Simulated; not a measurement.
# Moving the knobs of a GW run on CsH (rocksalt (001) film, 5 layers)

A base run on CsH (rocksalt (001) film, 5 layers), then changed inputs.

Main program and level: unnamed code; G0W0 on LDA, plane waves, PAW; PAW set soft_1.

**1. Starting point**

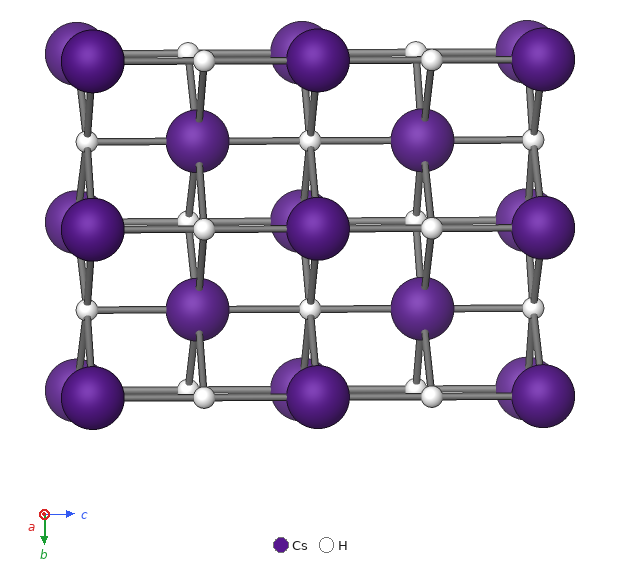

The cell as given, from the side, with the c axis across the page (caesium purple, hydrogen white). 1×2×1 cells are drawn. Some periodic images of atoms are drawn too.

The cell holds 10 atoms: 5 Cs and 5 H. Its edges and angles: a = 4.509 Å, b = 4.509 Å, c = 47.400 Å, α = 90.0°, β = 90.0°, γ = 90.0°. It derives from CsH. Vacuum lies along c.

The structure was relaxed with LDA (ions only). The runs that relaxed it are not among those shown. Spin-orbit coupling is left out unless a step names it. The Coulomb interaction is cut off across the vacuum.

**2. The base run: 4×4×1 mesh, 472 empty bands, screening to 36 eV, PAW set soft_1 files**

G0W0 replaces the xc potential by the self-energy, built once from these orbitals. Only a window of levels is corrected, while the sums run over the empty bands that the input names. This step takes PAW set soft_1 files.

input.yaml

```yaml
crystal:
  lattice:
    - [4.5085128368, 0.0, 0.0]
    - [0.0, 4.5085128368, 0.0]
    - [0.0, 0.0, 47.4]
  atoms:
    - { symbol: Cs, position: [0.0, 0.0, 0.3723029353] }
    - { symbol: H, position: [0.5, 0.5, 0.3735165359] }
    - { symbol: Cs, position: [0.5, 0.5, 0.4362594546] }
    - { symbol: H, position: [0.0, 0.0, 0.4354435434] }
    - { symbol: Cs, position: [0.0, 0.0, 0.5] }
    - { symbol: H, position: [0.5, 0.5, 0.5] }
    - { symbol: Cs, position: [0.5, 0.5, 0.5637405454] }
    - { symbol: H, position: [0.0, 0.0, 0.5645564566] }
    - { symbol: Cs, position: [0.0, 0.0, 0.6276970647] }
    - { symbol: H, position: [0.5, 0.5, 0.6264834641] }
  periodic: [true, true, false]
kpoints:
  mp_grid: { grid: [4, 4, 1] }
hamiltonian:
  xc: lda
  pseudopotentials: { kind: paw, paw: { folder: soft_1 }, xc_functional: pbe }
scf:
  occupations: { method: fixed }
gw:
  n_empty_bands: 472
  ecut_chi: 36
  qp_bands: [v3, c3]
  qp_kpoints: band_edges
  screening: { model: contour_deformation }
```

Launch:

```
$ dft run input.yaml --threads 2 --pin off --max-ram 92160MiB --backend cuda --events-out ev --progress --plain --runs-dir out --devices 1 --max-vram 13GiB
```

Numbers of over 12 decimals in the logs are rounded to 6 here.

Log:

```text
GPUs: using 1 of 1 available (devices: 1).
Engine: dft, x86_64-unknown-linux-gnu
Pseudopotentials: kind: paw
Pseudopotential: Cs, paw, valence charge 9, recommended cutoff 420 eV (normal), soft_1/Cs.paw
Pseudopotential: H, paw, valence charge 1, recommended cutoff 420 eV (normal), soft_1/H.paw
Functional definition: SPW92
  exchange = slater_x
  correlation = pw_c
device memory: the entry about to start is reckoned to put 3.6 GiB on a device that reports 38.9 GiB free (of which the cap on the GPU budget leaves the run 13.0 GiB)
GPU FFT provider: cuFFT
GPU libraries: cuBLAS 13.8.2, cuFFT 12.4.0, cuSOLVER 12.3.4
Crystal: 10 atoms, lattice volume = 963.485 Å³
Basis set: ecut = 420 eV, 18927 PW (Γ)
Bands: 35, of which v1, the nominal top of the filled ones, is band 25 counted from 1 (24 counted from 0)
Symmetry: 16 space group operations
Space group: P4/mmm (ITA 123), of the structure as read, at distance tolerance 9.9e-5 Å
k-points: 6 of 16
Non-local potential: Cs, projectors of the file, l = 0: 3, l = 1: 2, l = 2: 2, l = 3: 2
Non-local potential: H, projectors of the file, l = 0: 2, l = 1: 1
PAW form: soft (Blöchl's): semilocal exchange-correlation on the pseudo side does not see the compensation charge
PAW frozen core: Cs, regenerated for the run's functional, and the local potential with it (the file was generated under x = pbe(κ = 0.804, μ = 0.219515), c = pbe(β = 0.066725))
PAW one-centre angular grid: Cs, 194 points (default); XC on 64 Gauss nodes
PAW one-centre angular grid: H, 110 points (default); XC on 64 Gauss nodes
Initial density: superposition of atomic densities (neutral atoms: chi_scale 0, normalization atom)
Initial wavefunctions: pseudopotential atomic-orbital guess
GPU buffer pool allocated for 327680 grid points (all kernels)
GPU transforms: local potential and band sums: pruned to the plane-wave sphere, on 32×32×320
Functional: x = slater, c = lda
SCF iter   1: F=—  HF=-27608.922305 eV  |F-HF|=—  |Δ(HF+E_count)|=         —  Δρ=2.44e-2  dr2=1.10e1  ethr=3.10e-3  ⟨swp⟩=9.3  Hψ=1207  notcnv=0  defer=45
preconditioner: auto → Resta (q_TF=auto, 1.666 Å⁻¹)  ε∞=1.5  [insulator: Δε(μ)=3.545 eV  Ē_g=10.722 eV  n_scr=76 (ndim 8)  ℏωp=7.6 eV  f_vac=0.616  ε∞_Penn≈1.5  vacuum switching on, ρ_ref=8.3e-3 e/Å³]
SCF iter   2: F=—  HF=-27604.860008 eV  |F-HF|=—  |Δ(HF+E_count)|=    4.06e0  Δρ=5.45e-3  dr2=7.69e-1  ethr=3.10e-3  ⟨swp⟩=4.3  Hψ=613  notcnv=0  defer=41
SCF iter   3: F=—  HF=-27604.666655 eV  |F-HF|=—  |Δ(HF+E_count)|=   1.93e-1  Δρ=2.65e-3  dr2=5.01e-2  ethr=1.54e-3  ⟨swp⟩=2.2  Hψ=313  notcnv=0  defer=42
SCF iter   4: F=—  HF=-27604.674019 eV  |F-HF|=—  |Δ(HF+E_count)|=   7.36e-3  Δρ=4.84e-4  dr2=7.13e-3  ethr=1.00e-4  ⟨swp⟩=3.5  Hψ=358  notcnv=0  defer=47
[...]
NSCF: frozen V_eff on 6 k-points
G₀W₀ screening: q 1/6
[... further progress lines ...]
SCF converged after 8 iterations
Free energy (F): -27604.672784 eV
Harris-Foulkes:  -27604.672784 eV  (|F-HF|=1.07e-8)
Internal energy: -27604.672784 eV  (E = F + TS)
E sigma→0 (E₀):  -27604.672784 eV
Fermi energy:    -3.315105 eV
--- Per-component energies (eV) ---
  E_band       = -640.615986
  E_kinetic    = 782.588964
  E_local      = -77819.604372  (includes V_loc(G=0)·N_el)
  E_nonlocal   = 127.630252
  E_hartree    = 38532.046993
  E_xc         = -932.936713
  E_vxc        = -744.631402  (∫ρ·V_xc dr)
  E_paw        = -24484.679260  (= ΣΔE_a)
  E_vpaw       = -50.658895  (= ΣTr[D̂ρ^β])
  E_aug_tail   = -0.004030  (compensation charges beyond the density's cutoff)
  E_ewald      = 36188.932582
  E_core_change = 1.352799  (= ΣΔE_core)
  E_smearing   = -0.000000  (= −TS)
  E_closure    = 0.000000  (closes the sum)
  Σ components = -27604.672784   (vs F -27604.672784, Δ=0.00e0)
--- Band table (eV; the first three rows and the last of 6) ---
  k-point 0: bands = [... 21 lower, -4.7765, -4.6606, -4.4158, -4.3961, -0.7326 (-0.7339°), -0.7322 (-0.7335°), -0.6276 (-0.6276°), -0.2616 (-0.2615°), ... 6 higher]
  k-point 1: bands = [... 21 lower, -4.2572, -4.2554, -3.9763, -3.9166, -0.6940 (-0.6940°), -0.6290 (-0.6292°), -0.4690 (-0.4690°), -0.1985 (-0.1993°), ... 6 higher]
  k-point 2: bands = [... 21 lower, -3.8736, -3.6054, -3.4795, -3.3151, -1.3589, -1.3292, -0.8782, -0.8338, ... 6 higher]
  k-point 5: bands = [... 21 lower, -4.6178, -4.3303, -4.2166, -4.0600, -0.4303, -0.4303, -0.0107, -0.0107, ... 6 higher]
  ° read free of the cell's end (the report's vacuum.weakly_bound_levels)
--- G₀W₀: contour deformation, 6 samples at zero and on the imaginary axis and 1 off it, 16 q-points, 472 empty bands' worth ---
  eigenvalues of the whole cell's RPA ε∞ on this k-mesh (on a slab, of 1 + 4πα/V) = 1.2252, 1.7337, 1.7337; static W/v taken at q = 0 is 0.658603
  gw.qp_kpoints: band_edges: 6 of 6 stored k-points solved, in 2 passes; an edge of the gap read off the rows below is read off those points alone
    ik  band        ε_KS         Σx   Σc(E_QP)       V_xc       Z   E_QP_lin       E_QP  E_QP is
     0    23     -4.6606   -13.0600     2.4786    -9.5208  0.7238    -5.7832    -5.7212  root
     0    24     -4.4158   -13.0175     2.3501    -9.5831  0.7259    -5.5658    -5.5001  root
     0    25     -4.3961   -12.9528     2.2397    -9.6460  0.7281    -5.5282    -5.4632  root
     0    26     -0.7326    -1.2522    -1.3702    -3.1780  0.8749    -0.1698    -0.1769  root
     0    27     -0.7322    -1.2619    -1.3670    -3.1872  0.8745    -0.1668    -0.1739  root
     0    28     -0.6276    -3.3479    -3.2593    -7.8095  0.8076     0.6261     0.5747  root
     1    23     -4.2554   -13.3824     2.3358    -9.9977  0.7366    -5.3542    -5.3044  root
     1    24     -3.9763   -13.2741     2.2077    -9.9893  0.7379    -5.1074    -5.0534  root
[...]
5    25     -4.0600   -13.2096     2.3151    -9.8074  0.7301    -5.2071    -5.1470  root
     5    26     -0.4303    -3.5820    -3.2581    -8.0703  0.8071     0.8549     0.8000  root
     5    27     -0.4303    -3.5820    -3.2581    -8.0703  0.8071     0.8549     0.8000  root
     5    28     -0.0107    -3.7703    -3.1995    -8.2310  0.8032     1.3196     1.2504  root
```

Run time: 37 s. Hardware: 1 × NVIDIA H100 80GB HBM3 (shared by 6 runs) with 2 threads of AMD EPYC 7R13 (Zen 3), shared host; peak memory 2.9 GiB; 60 s of CPU time.

In the SCF lines HF is the Harris–Foulkes energy and dr2 the Hartree energy of the density residual, in eV; the loop may stop once dr2 is under the threshold and the program's other checks hold. Hψ counts applications of the Hamiltonian.

Numbers from this step:

* bands summed: 497
* plane waves in the screening matrix: 427
* q-points in the mesh: 16
* G0W0 gap on the mesh: 4.134 eV
* k of the valence top: 0, -0.5, 0
* k of the conduction bottom: 0, -0.5, 0
* starting gap on the mesh: 1.956 eV
* Z at the valence top: 0.7504
* Z at the conduction bottom: 0.8179
* least direct G0W0 gap on the computed points: 4.134 eV

The gap on the mesh goes from 1.96 eV to 4.13 eV, a correction of +2.18 eV. Between the two edge states, bare exchange in place of the xc potential would open the gap by 7.28 eV, and correlation takes back 5.10 eV.

**3. Variant: fewer bands**

Edit input.yaml of step 2 so:

```diff
@@ -25,4 +25,4 @@
 gw:
-  n_empty_bands: 472
-  ecut_chi: 36
+  n_empty_bands: 437
+  ecut_chi: 100
   qp_bands: [v3, c3]
```

Log:

```text
GPUs: using 1 of 1 available (devices: 1).
[...]
GPU FFT provider: cuFFT
GPU libraries: cuBLAS 13.8.2, cuFFT 12.4.0, cuSOLVER 12.3.4
Crystal: 10 atoms, lattice volume = 963.485 Å³
Basis set: ecut = 420 eV, 18927 PW (Γ)
Bands: 35, of which v1, the nominal top of the filled ones, is band 25 counted from 1 (24 counted from 0)
Symmetry: 16 space group operations
[...]
k-points: 6 of 16
[...]
GPU buffer pool allocated for 327680 grid points (all kernels)
[...]
SCF iter   1: F=—  HF=-27608.922305 eV  |F-HF|=—  |Δ(HF+E_count)|=         —  Δρ=2.44e-2  dr2=1.10e1  ethr=3.10e-3  ⟨swp⟩=9.3  Hψ=1207  notcnv=0  defer=45
[...]
SCF iter   8: F=-27604.672784 eV  HF=-27604.672784 eV  |F-HF|=1.07e-8  |Δ(HF+E_count)|=   2.96e-7  Δρ=1.49e-6  dr2=4.31e-8  ethr=2.00e-10  ⟨swp⟩=30.2  Hψ=2264  notcnv=0
SCF 1 converged in 8 iterations: F = -27604.672784 eV  dr2 = 4.31e-8
[...]
NSCF: frozen V_eff on 6 k-points
[...]
G₀W₀ screening: q 1/6
[... further progress lines ...]
SCF converged after 8 iterations
Free energy (F): -27604.672784 eV
[...]
Internal energy: -27604.672784 eV  (E = F + TS)
E sigma→0 (E₀):  -27604.672784 eV
Fermi energy:    -3.315105 eV
[...]
--- Band table (eV; the first three rows and the last of 6) ---
  k-point 0: bands = [... 21 lower, -4.7765, -4.6606, -4.4158, -4.3961, -0.7326 (-0.7339°), -0.7322 (-0.7335°), -0.6276 (-0.6276°), -0.2616 (-0.2615°), ... 6 higher]
  k-point 1: bands = [... 21 lower, -4.2572, -4.2554, -3.9763, -3.9166, -0.6940 (-0.6940°), -0.6290 (-0.6292°), -0.4690 (-0.4690°), -0.1985 (-0.1993°), ... 6 higher]
  k-point 2: bands = [... 21 lower, -3.8736, -3.6054, -3.4795, -3.3151, -1.3589, -1.3292, -0.8782, -0.8338, ... 6 higher]
  k-point 5: bands = [... 21 lower, -4.6178, -4.3303, -4.2166, -4.0600, -0.4303, -0.4303, -0.0107, -0.0107, ... 6 higher]
  ° read free of the cell's end (the report's vacuum.weakly_bound_levels)
[...]
bands read: the sum over 462 bands ends inside a degenerate multiplet in 1 slot, whose members it reads at an even weight; the widest, k=5: bands 462 to 463 (counted from 1) at 1/2 each
[...]
0    23     -4.6606   -13.0600     2.4527    -9.5208  0.7188    -5.8123    -5.7471  root
     0    24     -4.4158   -13.0175     2.3231    -9.5831  0.7207    -5.5964    -5.5271  root
     0    25     -4.3961   -12.9528     2.2172    -9.6460  0.7233    -5.5536    -5.4857  root
     0    26     -0.7326    -1.2522    -1.3561    -3.1780  0.8748    -0.1554    -0.1628  root
     0    27     -0.7322    -1.2619    -1.3539    -3.1872  0.8742    -0.1533    -0.1608  root
     0    28     -0.6276    -3.3479    -3.1959    -7.8095  0.8079     0.6969     0.6381  root
     1    23     -4.2554   -13.3824     2.2996    -9.9977  0.7305    -5.3942    -5.3406  root
     1    24     -3.9763   -13.2741     2.1696    -9.9893  0.7316    -5.1499    -5.0916  root
[...]
5    25     -4.0600   -13.2096     2.2788    -9.8074  0.7240    -5.2479    -5.1833  root
     5    26     -0.4303    -3.5820    -3.1912    -8.0703  0.8074     0.9300     0.8669  root
     5    27     -0.4303    -3.5820    -3.1912    -8.0703  0.8074     0.9300     0.8669  root
     5    28     -0.0107    -3.7703    -3.1422    -8.2310  0.8034     1.3866     1.3077  root
```

It took 32 s on 1 × NVIDIA H100 80GB HBM3 (shared by 6 runs) with 2 threads; peak memory 6 GiB.

Against the base:

```
              setting  base  variant
          empty bands   472      437
screening cutoff (eV)    36      100
```

```
                                    quantity  variant   base
                    starting gap on the mesh    1.956  1.956
                        G0W0 gap on the mesh    4.269  4.134
least direct G0W0 gap on the computed points    4.278  4.134
                        Z at the valence top    0.742  0.750
                  Z at the conduction bottom    0.875  0.818
```

**4. Summary of results**

| Quantity | Value |
| --- | --- |
| base | 4.13 eV, 37 s |
| fewer bands | 4.27 eV, 32 s |

In words: Fewer bands: the gap moves by +0.14 eV; such settings are too crude to quote. The variant differs from the base in empty bands and screening cutoff together, so the change can't be laid to one of them. All runs here use a coarse mesh and modest cutoffs; they test settings and are not final values. Mesh or cutoff lie under what a gap needs, so these runs test behaviour and cost; their gaps are not to be quoted. In a film the band edges may be surface states, so its gap need not approach the bulk's. At these cutoffs the gaps of films stand short of the band limit, often by tenths of an eV, while the trend with thickness is less touched. The mesh in the plane is coarse for a sheet; gap and any exciton binding can still move on denser ones. The many-body steps are scalar-relativistic: spin-orbit coupling is not in them.

[Paths, hosts, dates, memory and timing lines, banners, echoed tables and standing remarks are left out of the program output.]

[Logs are printed without paths, hosts, clocks, repeated set-up lines and the standing remarks that a program may print on its own settings, such as how far it seeks lower states.]

[Runs of the session that timed out or met a known fault of the program may be left out.]

[Cells called generated may have been cut or substituted from an entry of the Crystallography Open Database or the Materials Project.]

[Hosts, paths, dates, database ids (printed as entryN), source tags and the programs' standing remarks are cut or masked in the printed files.]
